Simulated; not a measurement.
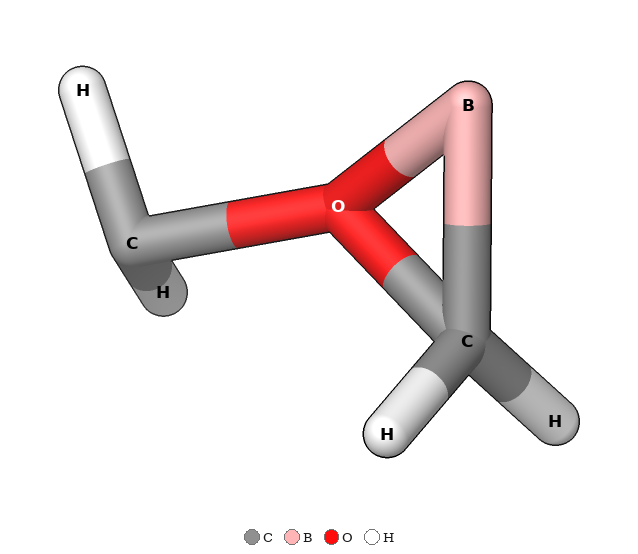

Charge −1, singlet. The computed structure is the end point of a PBE-D4/def2-SVPD optimisation. No frequency run is at hand to confirm it as a minimum. Method: RKS PBE-D4/def2-SVPD.

What does the calculation give?

The species is C₂H₄BO⁻.
- dispersion correction: −15.0 kJ/mol

Timing: the run behind this (8 atoms in its input) needed 24 s of wall time on 2 threads of Arm Neoverse V2. The host was shared with other jobs. The program was a development build.
